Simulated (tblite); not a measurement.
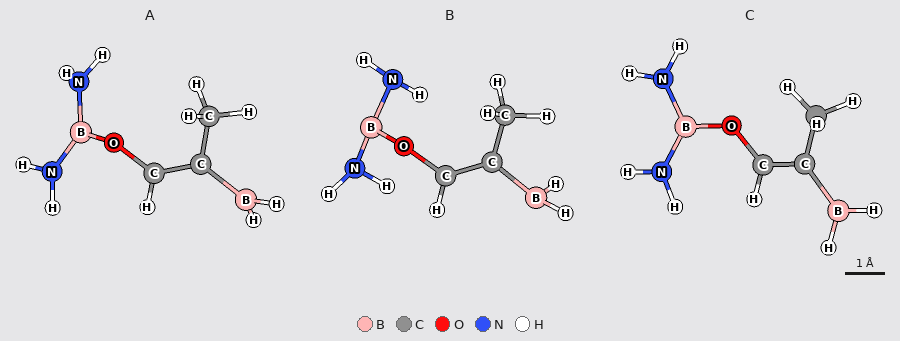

3 geometries from one relaxation of C3H10B2N2O, in shuffled order. A ball-and-stick model, seen at a tilt.

Computed with GFN2-xTB geometry optimisation, gas phase (tblite 0.8.0). 

Put them in the order of the run, from the start to the converged end.

Answer. B, A, C. They are steps 0, 39, 186, at +81.3 kcal/mol, +11.0 kcal/mol relative to the last. After 186 geometry steps the energy has fallen by 81.3 kcal/mol. The largest move after the best rigid fit is that of an H atom, 2.10 Å. Largest moves by element: H 2.10 Å, O 1.39 Å, N 0.79 Å, C 0.73 Å, B 0.72 Å. Some distances before and after: B–N 1.543 → 1.407 Å, B–O 1.495 → 1.388 Å, C–O 1.397 → 1.335 Å, H–N 1.062 → 1.002 Å. Bond angles that change, for instance: B–N–H 103.0° → 121.6°, B–N–H 110.6° → 124.3°, B–N–H 110.2° → 122.7°. Among other motions, groups turn about C–O by about 70°, C–C by about 65°.

Timing: the GFN2-xTB geometry optimisation behind this (18 atoms in its input) needed 1.9 s of wall time on one thread of Arm Neoverse N1, with a peak memory of 0.18 GiB. The host was shared, so the time is rough.
